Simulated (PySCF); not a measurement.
## Electronic structure of CNO$_{3}$Re (Re(O)3(CN)) in real space

| atom | x (Å) | y (Å) | z (Å) |
| --- | --- | --- | --- |
| Re | 0.0000 | -0.0954 | -0.2385 |
| O | 1.4044 | 0.0788 | -1.1862 |
| O | 0.0000 | 0.9990 | 1.0667 |
| O | -1.4044 | 0.0788 | -1.1862 |
| C | 0.0000 | -2.0018 | 0.5383 |
| N | 0.0000 | -3.0789 | 0.9797 |

Core potentials replace the inner electrons of Re.

Level of theory: PySCF, RKS B3LYP, Re def2-SVP with ECP60, O def2-SVP, C def2-SVP, N def2-SVP; non-relativistic Hamiltonian with scalar-relativistic core potentials where named; density fitting.

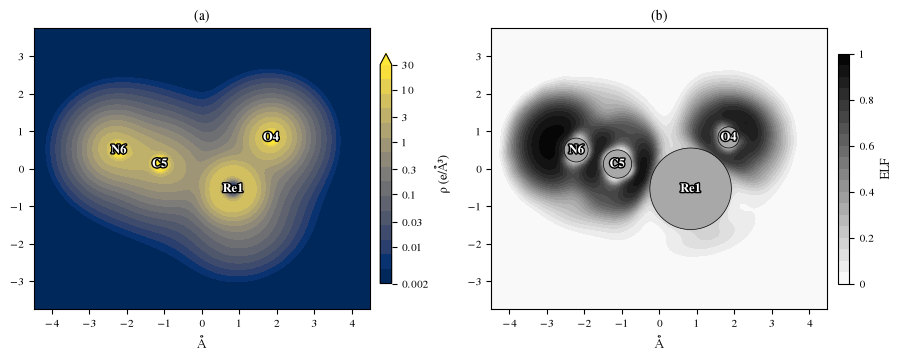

Figure 1. (a) electron density; (b) electron localisation function on the plane of atoms O4, Re1 and C5. Grey discs cover the atomic cores in the ELF map.

What do the fields say about this system?

Answer. Atoms in the plane: Re, O, C and N.
C–N (1.16 Å): ρ is about 3.5 e/Å³ halfway; the ELF peaks at about 0.85 between the atoms: a short, multiple covalent bond.
Re–O (1.70 Å): ρ is about 1.9 e/Å³ halfway; the ELF peaks at about 0.75 in the valence shell of O, 0.5 Å from its nucleus, and drops to about 0.40 between the two atoms.
C–Re (2.06 Å): ρ is about 0.95 e/Å³ halfway; the ELF peaks at about 0.95 in the valence shell of C, 0.7 Å from its nucleus, and is about 0.45 at the midpoint.
The ELF also peaks beside N6, away from the bonds: lone-pair regions.

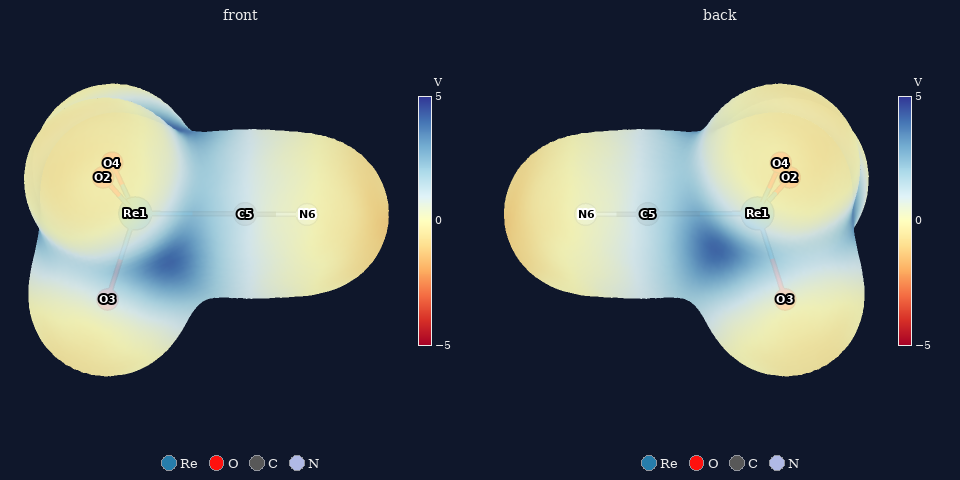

Figure 2. The molecular electrostatic potential painted on the density surface at 0.004 e/bohr³, seen from the front and from behind; red is negative and blue positive.

Which sites attract a positive test charge, and which a negative one?

Answer. A positive charge is drawn to the negative regions and a negative charge to the positive ones. The most negative region (about −1.1 V) lies over N6, the most positive (about +4.0 V) over Re1. N6 is a likely acceptor of a hydrogen bond.

How polar is the molecule by this calculation?

Answer. Its dipole moment is 0.73 D.

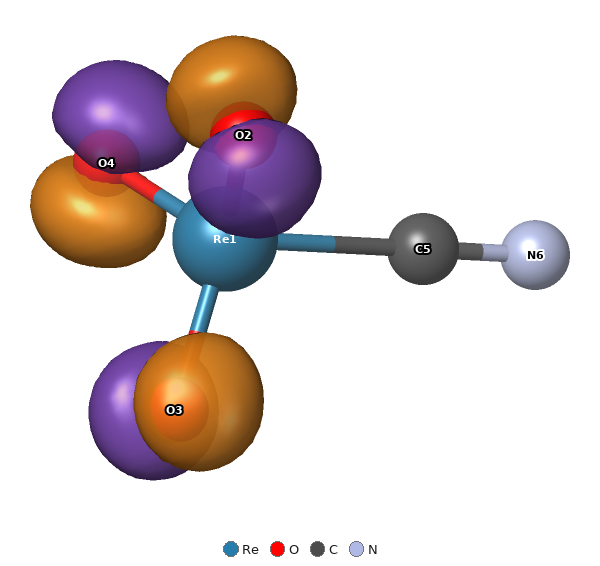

Figure 3. The HOMO at ±0.2 Å⁻³ᐟ² (orange and purple are the two phases), seen at a tilt.

Where does this orbital lie, and at what energy?

Answer. Its weight (Hirshfeld) is mainly on O2 (about 30 %), O3 (about 30 %) and O4 (about 30 %); largely a combination of lone pairs on O2, O3 and O4. Its energy is −10.36 eV.

Cost: the PySCF run behind this (6 atoms in its input) took 12 s of wall time on 2 threads of Intel Xeon 6975P-C (Granite Rapids). The host was shared with other jobs.
